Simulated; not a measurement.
# Relaxation around a Mg interstitial in MgS

A Mg interstitial in MgS, a crystal with space group F4̄3m: charge state +1, in a supercell of 55 atoms whose total spin moment was set to 1 μB. The atoms were relaxed with r²SCAN.

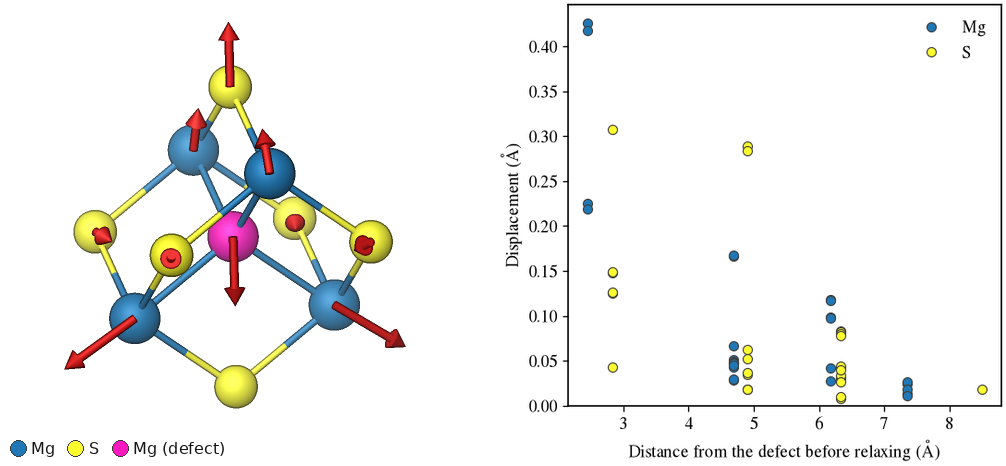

Left: the surroundings of the defect before relaxing, with arrows 4 times as long as the displacements. Right: how far each other atom moves.

The nearest neighbours of the Mg atom are four Mg. Their distance from it grows from 2.45 to 2.72 Å on average. Five S from farther out come as near as that, 2.46–2.74 Å away. Mg itself leaves the site's centre by 0.33 Å. The largest displacement of another atom is 0.43 Å; beyond 6.0 Å, half the shortest distance between a defect and its periodic image, no atom moves by more than 0.12 Å.

Run time: 11 min on 4 threads of Arm Neoverse V1, shared host (relaxation of atoms, r2SCAN, spin-polarised, Mg28S27, 55 atoms, charge +1, k-mesh 1×1×1, cutoff 500 eV).
